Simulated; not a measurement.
# Zn: geometry relaxation

System: Zn (I4₁/amd, 2 atoms in the cell).
Method: DFT, PBE, PAW with the program's default frozen-core files, scalar-relativistic, no spin polarisation.

Its volume is 0.85 times that of the source entry. It belongs to a series of runs on one base structure; here: shape and atoms relaxed at 0.85 of the volume. Figures and captions count atoms from 1; the log counts them from 0 in places.

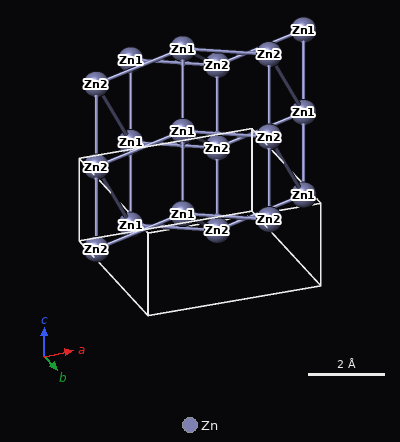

The structure as given in the input (ball-and-stick view of the cell 2 times as large as that of the calculation, set on its symmetry axes, repeated 1 × 1 × 3, seen at an oblique angle; atoms are numbered from 1 in the order of the input). Near neighbours in the crystal (not all of them lie inside the picture): Zn has 6 Zn at 2.42 to 2.54 Å.

Input:
```yaml
crystal:
  lattice:
    - [-2.4651944786, 2.4651944786, 1.2123156251]
    - [2.4651944786, -2.4651944786, 1.2123156251]
    - [2.4651944786, 2.4651944786, -1.2123156251]
  atoms:
    - { symbol: Zn, position: [-0.375, -0.125, -0.25] }
    - { symbol: Zn, position: [0.375, 0.125, 0.25] }
kpoints:
  mp_grid: { grid: [16, 16, 16] }
scf:
  occupations: { method: fermi_dirac, width: 0.1 }
hamiltonian:
  xc: pbe
  pseudopotentials: { kind: paw }
output:
  forces: true
  stress: true
relax:
  f_tol: 0.005
  max_steps: 30
  cell: { stress_tol: 0.08, fix: [volume] }
```

Machine: 1 thread of Arm Neoverse V2, 112 GiB of memory available, shared host.

Run as:
```bash
dft run input.yaml --threads 1 --pin off --max-ram 2048MiB --backend cpu --events-out ev --progress --plain --runs-dir out
```

The program's output:
```
Engine: dft, aarch64-unknown-linux-gnu
Pseudopotentials: kind: paw
Pseudopotential: Zn, paw, valence charge 12, recommended cutoff 420 eV (normal), Zn.paw
Functional definition: PBE
  parameter kappa = 0.804
  parameter beta = 0.06672455060314922
  exchange = pbe_x(kappa = kappa, mu = beta*pi^2/3)
  correlation = pbe_c(beta = beta)
Crystal: 2 atoms, lattice volume = 29.470 Å³
Basis set: ecut = 420 eV, 561 PW (Γ), exchange–correlation on 50×50×50 points (8 copies of the dense FFT grid, shifted against one another)
Bands: 16, of which v1, the nominal top of the filled ones, is band 12 counted from 1 (11 counted from 0)
Symmetry: 16 space group operations
Space group: I41/amd (ITA 141), of the structure as read, at distance tolerance 3.1e-5 Å
k-points: 349 of 4096
Non-local potential: Zn, projectors of the file, l = 0: 2, l = 1: 2, l = 2: 3, l = 3: 1
PAW form: soft (Blöchl's): semilocal exchange-correlation on the pseudo side does not see the compensation charge
PAW one-centre angular grid: Zn, 590 points (default); XC on 64 Gauss nodes
Initial density: superposition of atomic densities (neutral atoms: chi_scale 0, normalization atom), corrected by the library's trained network
Initial wavefunctions: pseudopotential atomic-orbital guess
Functional: x = pbe(κ = 0.804, μ = 0.2195149727645171), c = pbe(β = 0.06672455060314922)
SCF iter   1: F=—  HF=-6637.532063 eV  |F-HF|=—  |Δ(HF+E_count)|=         —  Δρ=1.65e-3  dr2=3.73e-4  ethr=1.77e-3  ⟨swp⟩=5.3  Hψ=27404  notcnv=0
preconditioner: auto → none  [metal: Δε(μ)=0.004 eV  Ē_g=13.210 eV  σ=0.100 eV  W_gap=0.01  n_scr=8 (ndim 8)  ℏωp=33.5 eV  f_vac=0.000  D(μ)=0.60/eV (n_scr^D=4)  sad-step TF]
SCF iter   2: F=—  HF=-6637.532488 eV  |F-HF|=—  |Δ(HF+E_count)|=   4.24e-4  Δρ=5.29e-4  dr2=3.96e-5  ethr=1.55e-6  ⟨swp⟩=2.1  Hψ=12509  notcnv=0
SCF iter   3: F=—  HF=-6637.532484 eV  |F-HF|=—  |Δ(HF+E_count)|=   3.34e-6  Δρ=4.08e-4  dr2=2.30e-5  ethr=1.65e-7  ⟨swp⟩=2.0  Hψ=9784  notcnv=0
SCF iter   4: F=—  HF=-6637.532486 eV  |F-HF|=—  |Δ(HF+E_count)|=   1.96e-6  Δρ=2.61e-5  dr2=5.59e-8  ethr=9.60e-8  ⟨swp⟩=2.6  Hψ=9959  notcnv=0
iter 5 did not close the SCF: its close was put off for the readings that it lacked (scf_convergence_deferred on its scf_iter line)
SCF iter   5: F=-6637.532487 eV  HF=-6637.532487 eV  |F-HF|=3.56e-8  |Δ(HF+E_count)|=   2.98e-7  Δρ=1.98e-5  dr2=4.50e-8  ethr=2.33e-10  ⟨swp⟩=2.0  Hψ=9696  notcnv=0
SCF iter   6: F=-6637.532487 eV  HF=-6637.532487 eV  |F-HF|=2.25e-9  |Δ(HF+E_count)|=   5.47e-8  Δρ=3.77e-6  dr2=1.82e-9  ethr=1.88e-10  ⟨swp⟩=2.6  Hψ=22418  notcnv=0
SCF 1 converged in 6 iterations: F = -6637.532487 eV  dr2 = 1.82e-9
  greatest PAW one-centre occupation: 0.984 electrons in one spin orbital (limit 2), on the Zn atom at site 1 (counted from 0), in its partial waves of l = 2
relax step   1: F+E_penalty+E_count = -6637.53248674 eV  Δ(F+E_penalty+E_count) = +0.000e0 eV  max|allowed force component| = 8.674e-19 eV/Å  Δτ_max = 0.0000 Å  P = +12.808 GPa  Ω = 29.470 Å³  fix = [volume]  reactions: volume +12.808 GPa  (6 SCF iters, dr2 threshold 1.00e-7 eV, accepted)
Basis set: ecut = 420 eV, 569 PW (Γ), exchange–correlation on 50×50×50 points (8 copies of the dense FFT grid, shifted against one another)
Initial density: handed on by an earlier stage of this run
Initial wavefunctions: those handed on with the density
iter 1 solved again at ethr=5.47e-8 eV; its pass at ethr=3.10e-3 eV (dr2=1.31e-5 eV) is discarded
SCF iter   1: F=—  HF=-6637.533369 eV  |F-HF|=—  |Δ(HF+E_count)|=         —  Δρ=2.72e-4  dr2=1.80e-5  ethr=5.47e-8  ⟨swp⟩=2.8  Hψ=35400  notcnv=0
preconditioner: auto → none  [metal: Δε(μ)=0.028 eV  Ē_g=13.205 eV  σ=0.100 eV  W_gap=0.07  n_scr=8 (ndim 8)  ℏωp=33.5 eV  f_vac=0.000  D(μ)=0.61/eV (n_scr^D=4)]
SCF iter   2: F=—  HF=-6637.533366 eV  |F-HF|=—  |Δ(HF+E_count)|=   2.79e-6  Δρ=1.15e-4  dr2=3.17e-6  ethr=5.47e-8  ⟨swp⟩=2.3  Hψ=9311  notcnv=0
SCF iter   3: F=—  HF=-6637.533366 eV  |F-HF|=—  |Δ(HF+E_count)|=   3.66e-8  Δρ=9.52e-5  dr2=1.48e-6  ethr=1.32e-8  ⟨swp⟩=2.0  Hψ=9712  notcnv=0
SCF iter   4: F=-6637.533366 eV  HF=-6637.533366 eV  |F-HF|=1.59e-10  |Δ(HF+E_count)|=   6.25e-7  Δρ=7.85e-6  dr2=6.26e-9  ethr=8.33e-10  ⟨swp⟩=3.4  Hψ=24774  notcnv=0
SCF 2 converged in 4 iterations: F = -6637.533366 eV  dr2 = 6.26e-9
relax step   2: F+E_penalty+E_count = -6637.53336565 eV  Δ(F+E_penalty+E_count) = -8.789e-4 eV  max|allowed force component| = 1.735e-18 eV/Å  Δτ_max = 0.0000 Å  P = +12.761 GPa  Ω = 29.470 Å³  energy of the carried Pulay correction = -4.924e-6 eV  fix = [volume]  reactions: volume +12.761 GPa  (4 SCF iters, dr2 threshold 2.00e-7 eV, accepted)
iter 1 solved again at ethr=3.60e-7 eV; its pass at ethr=3.10e-3 eV (dr2=8.63e-5 eV) is discarded
SCF iter   1: F=—  HF=-6637.534304 eV  |F-HF|=—  |Δ(HF+E_count)|=         —  Δρ=6.53e-4  dr2=1.06e-4  ethr=3.60e-7  ⟨swp⟩=3.0  Hψ=37754  notcnv=0
preconditioner: auto → none  [metal: Δε(μ)=0.010 eV  Ē_g=13.192 eV  σ=0.100 eV  W_gap=0.02  n_scr=8 (ndim 8)  ℏωp=33.5 eV  f_vac=0.000  D(μ)=0.63/eV (n_scr^D=4)]
SCF iter   2: F=—  HF=-6637.534288 eV  |F-HF|=—  |Δ(HF+E_count)|=   1.58e-5  Δρ=2.84e-4  dr2=1.90e-5  ethr=3.60e-7  ⟨swp⟩=2.7  Hψ=9725  notcnv=0
SCF iter   3: F=—  HF=-6637.534289 eV  |F-HF|=—  |Δ(HF+E_count)|=   9.12e-7  Δρ=2.47e-4  dr2=9.93e-6  ethr=7.91e-8  ⟨swp⟩=2.0  Hψ=9734  notcnv=0
SCF iter   4: F=-6637.534284 eV  HF=-6637.534284 eV  |F-HF|=9.80e-10  |Δ(HF+E_count)|=   4.56e-6  Δρ=1.98e-5  dr2=4.01e-8  ethr=8.33e-10  ⟨swp⟩=4.0  Hψ=26456  notcnv=0
SCF 3 converged in 4 iterations: F = -6637.534284 eV  dr2 = 4.01e-8
  greatest PAW one-centre occupation: 0.983 electrons in one spin orbital (limit 2), on the Zn atom at site 1 (counted from 0), in its partial waves of l = 2
relax step   3: F+E_penalty+E_count = -6637.53428422 eV  Δ(F+E_penalty+E_count) = -9.186e-4 eV  max|allowed force component| = 3.903e-18 eV/Å  Δτ_max = 0.0000 Å  P = +12.673 GPa  Ω = 29.470 Å³  energy of the carried Pulay correction = -1.705e-5 eV  fix = [volume]  reactions: volume +12.673 GPa  (4 SCF iters, dr2 threshold 2.00e-7 eV, accepted)
Initial wavefunctions: pseudopotential atomic-orbital guess (no wavefunctions were taken with the density)
iter 1 solved again at ethr=3.73e-9 eV; its pass at ethr=3.10e-3 eV (dr2=8.96e-7 eV) is discarded
SCF iter   1: F=—  HF=-6637.534261 eV  |F-HF|=—  |Δ(HF+E_count)|=         —  Δρ=2.00e-4  dr2=3.43e-7  ethr=3.73e-9  ⟨swp⟩=3.3  Hψ=44735  notcnv=0
preconditioner: auto → none  [metal: Δε(μ)=0.011 eV  Ē_g=13.189 eV  σ=0.100 eV  W_gap=0.03  n_scr=8 (ndim 8)  ℏωp=33.5 eV  f_vac=0.000  D(μ)=0.63/eV (n_scr^D=4)]
SCF iter   2: F=—  HF=-6637.534288 eV  |F-HF|=—  |Δ(HF+E_count)|=   2.72e-5  Δρ=9.99e-5  dr2=8.30e-8  ethr=1.43e-9  ⟨swp⟩=1.0  Hψ=5585  notcnv=0
SCF iter   3: F=—  HF=-6637.534297 eV  |F-HF|=—  |Δ(HF+E_count)|=   9.03e-6  Δρ=4.16e-6  dr2=2.11e-9  ethr=3.46e-10  ⟨swp⟩=1.2  Hψ=6229  notcnv=0
SCF iter   4: F=—  HF=-6637.534297 eV  |F-HF|=—  |Δ(HF+E_count)|=   1.78e-9  Δρ=1.62e-6  dr2=2.58e-10  ethr=8.81e-12  ⟨swp⟩=2.0  Hψ=9768  notcnv=0
SCF iter   5: F=-6637.534297 eV  HF=-6637.534297 eV  |F-HF|=5.18e-11  |Δ(HF+E_count)|=  9.79e-10  Δρ=3.67e-7  dr2=1.15e-11  ethr=1.00e-12  ⟨swp⟩=4.5  Hψ=20669  notcnv=0
SCF 4 converged in 5 iterations: F = -6637.534297 eV  dr2 = 1.15e-11
relax step   4: F+E_penalty+E_count = -6637.53429697 eV  Δ(F+E_penalty+E_count) = -1.275e-5 eV  max|allowed force component| = 3.469e-18 eV/Å  Δτ_max = 0.0000 Å  P = +12.673 GPa  Ω = 29.470 Å³  fix = [volume]  reactions: volume +12.673 GPa  stress off target by 3.45e-2 GPa on what of the cell is left free  SCF on the basis re-selected at this cell (its energy is not comparable with the rows above)  (5 SCF iters)
```

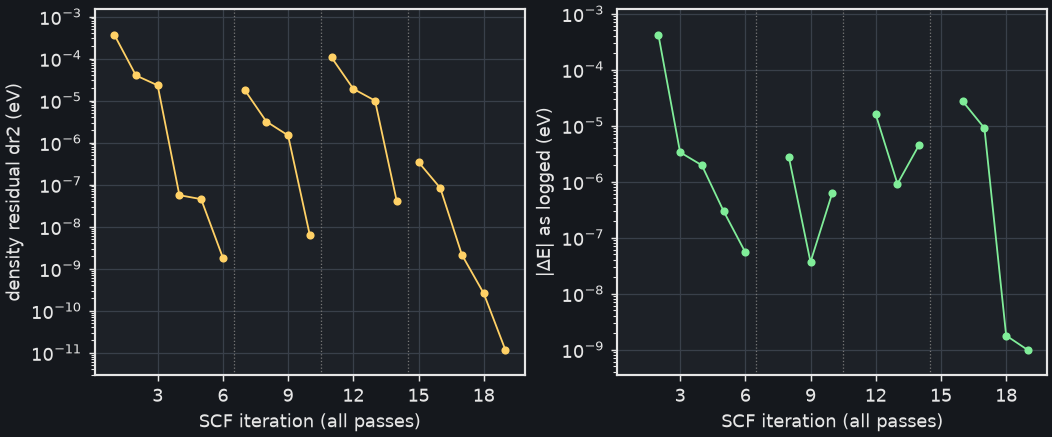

Convergence of the self-consistent field: density residual dr2 and size of the energy change against the SCF iteration. The dotted lines part the SCF passes of the relaxation: geometry steps, rejected trials and re-solves on a re-selected basis. The passes take 6, 4, 4 and 5 iterations.

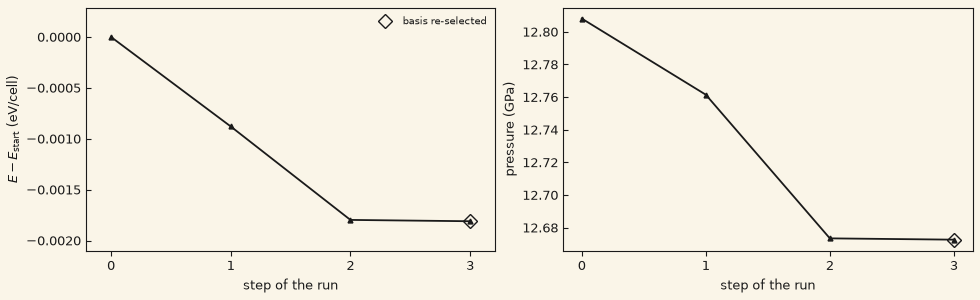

Progress of the relaxation, step by step (the first geometry is step 0 here and step 1 in the log).

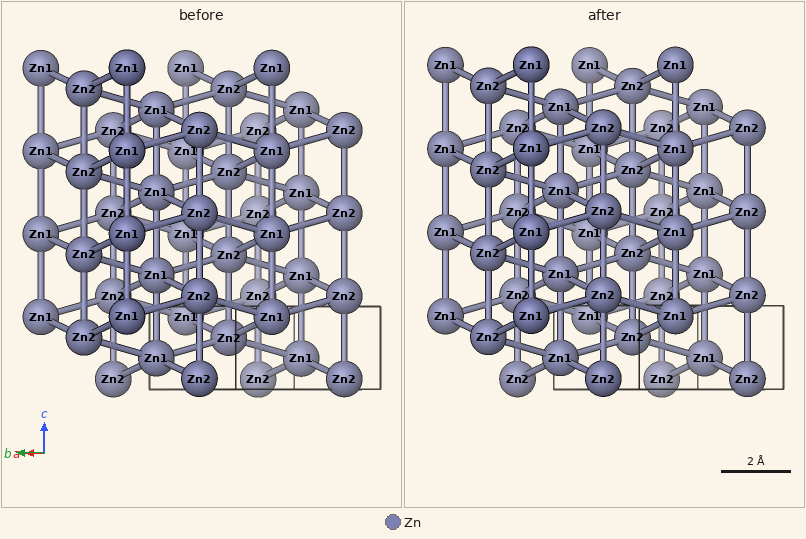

Before (left) and after (right) the relaxation, at one scale (ball-and-stick view of the cell 2 times as large as that of the calculation, set on its symmetry axes, repeated 1 × 2 × 4, seen at an oblique angle). The atoms keep their places relative to the cell (all moves are under 0.005 Å). The drawn cell changes at constant volume: a = b 4.930 → 4.907 Å (−0.5 %), c 2.425 → 2.448 Å (+1.0 %). Among the contacts that change: Zn1–Zn1 2.425 → 2.448 Å, Zn1–Zn2 2.539 → 2.529 Å. The space group stays I4_1/amd (No. 141). After 2 geometry steps the energy has fallen by 1.8 meV per cell of the calculation. All forces vanish by symmetry, so only the cell relaxes. The pressure goes from 12.81 to 12.67 GPa. A last SCF at the same geometry on a re-selected plane-wave basis shifts the energy by next to nothing (0.0 meV per cell of the calculation). (Atoms are counted from 1 in the order of the input.)

```
basis re-selected at this cell: Δ(F+E_penalty+E_count) = -1.275e-5 eV, ΔP = -0.001 GPa vs the last step (what re-selecting the basis moved, of the pressure what is left beyond the Pulay correction that the steps carried, after the strain that the cell walked since its last selection, with what the two solves' SCF thresholds leave and, on support functions, any second-order correction that the steps lacked; it is no measure of the basis error at this ecutwfc). This SCF's stress stands 3.45e-2 GPa from its target on what of the cell is left free (relax.cell.stress_tol is 8.00e-2 GPa) and its largest allowed force component is 3.47e-18 eV/Å (relax.f_tol is 5.00e-3 eV/Å): within both
SCF converged after 5 iterations
Free energy (F): -6637.534297 eV
Harris-Foulkes:  -6637.534297 eV  (|F-HF|=5.18e-11)
Internal energy: -6637.513704 eV  (E = F + TS)
E sigma→0 (E₀):  -6637.524000 eV
Entropy (-TS):   -0.020593 eV (-10.297 meV/atom)
Fermi energy:    11.455169 eV
--- Per-component energies (eV) ---
  E_band       = 104.684159
  E_kinetic    = 264.041061
  E_local      = -3074.021324  (includes V_loc(G=0)·N_el)
  E_nonlocal   = 1219.149398
  E_hartree    = 1290.560388
  E_xc         = -276.908830
  E_vxc        = -107.090538  (∫ρ·V_xc dr)
  E_paw        = -3646.770880  (= ΣΔE_a)
  E_vpaw       = -778.514340  (= ΣTr[D̂ρ^β])
  E_aug_tail   = -0.000668  (compensation charges beyond the density's cutoff)
  E_ewald      = -2413.562848
  E_smearing   = -0.020593  (= −TS)
  E_closure    = -0.000000  (closes the sum)
  Σ components = -6637.534297   (vs F -6637.534297, Δ=0.00e0)
--- Forces (eV/Å), atoms counted from 1 ---
  atom   1  Zn    -0.00000000     0.00000000     0.00000000
  atom   2  Zn     0.00000000     0.00000000    -0.00000000
  max |Σ_I F_I| component: 1.19e-18 eV/Å
--- Stress (GPa, compression-positive) ---
       12.655408      -0.000000      -0.000000
       -0.000000      12.655408       0.000000
       -0.000000       0.000000      12.707171
  P = ⅓ Tr σ = 12.6727 GPa (126.727 kbar)
--- Relaxed structure (3 steps of the walk, 3 accepted, 1 SCFs on fresh bases) ---
  F+E_penalty+E_count = -6637.53429697 eV   max|allowed force component| = 3.469e-18 eV/Å   (the final SCF, on the basis selected at the relaxed cell)
  cell:  # Å, volume = 29.4699 Å³
    - [-2.4534472829717333, 2.4534472829717333, 1.2239526411997084]
    - [2.4534472829717333, -2.4534472829717333, 1.2239526411997084]
    - [2.4534472829717333, 2.4534472829717333, -1.2239526411997084]
  atoms:
    - { symbol: Zn, position: [-0.375, -0.12500000000000003, -0.25] }
    - { symbol: Zn, position: [0.375, 0.12500000000000003, 0.25] }
```

Trajectory as extended XYZ (Å, eV, eV/Å), 4 frames, from step=1 to step=4:
```
2
Lattice="-2.4652 2.4652 1.2123 2.4652 -2.4652 1.2123 2.4652 2.4652 -1.2123" Properties=species:S:1:pos:R:3:forces:R:3 step=1 energy=-6637.53249 pressure_GPa=12.81
Zn    0.0000   -1.2326   -0.3031    0.0000   0.0000   0.0000
Zn    0.0000    1.2326    0.3031    0.0000   0.0000   0.0000
2
Lattice="-2.4618 2.4618 1.2157 2.4618 -2.4618 1.2157 2.4618 2.4618 -1.2157" Properties=species:S:1:pos:R:3:forces:R:3 step=2 energy=-6637.53337 pressure_GPa=12.76
Zn    0.0000   -1.2309   -0.3039    0.0000   0.0000   0.0000
Zn    0.0000    1.2309    0.3039    0.0000   0.0000   0.0000
2
Lattice="-2.4534 2.4534 1.2240 2.4534 -2.4534 1.2240 2.4534 2.4534 -1.2240" Properties=species:S:1:pos:R:3:forces:R:3 step=3 energy=-6637.53428 pressure_GPa=12.67
Zn    0.0000   -1.2267   -0.3060    0.0000   0.0000   0.0000
Zn    0.0000    1.2267    0.3060    0.0000   0.0000   0.0000
2
Lattice="-2.4534 2.4534 1.2240 2.4534 -2.4534 1.2240 2.4534 2.4534 -1.2240" Properties=species:S:1:pos:R:3:forces:R:3 step=4 energy=-6637.53430 pressure_GPa=12.67
Zn    0.0000   -1.2267   -0.3060    0.0000   0.0000   0.0000
Zn    0.0000    1.2267    0.3060    0.0000   0.0000   0.0000
```

Results in brief:

```csv
quantity,value
outcome,converged
space group (tolerance 0.01 Å),I4₁/amd (141)
electrons treated,24
free energy,−6637.5343 eV
Fermi energy,11.455 eV
pressure,12.67 GPa
final volume,29.47 Å³
largest force (length of the vector) at the end,under 0.001 eV/Å
final cell,"a = 3.679 Å, b = 3.679 Å, c = 3.679 Å, α = 96.35°, β = 96.35°, γ = 141.14°"
wall time,29 s
peak memory,0.43 GiB
```

Remarks:

The cell is under a pressure of 12.7 GPa at this level, so it is not at its equilibrium volume.
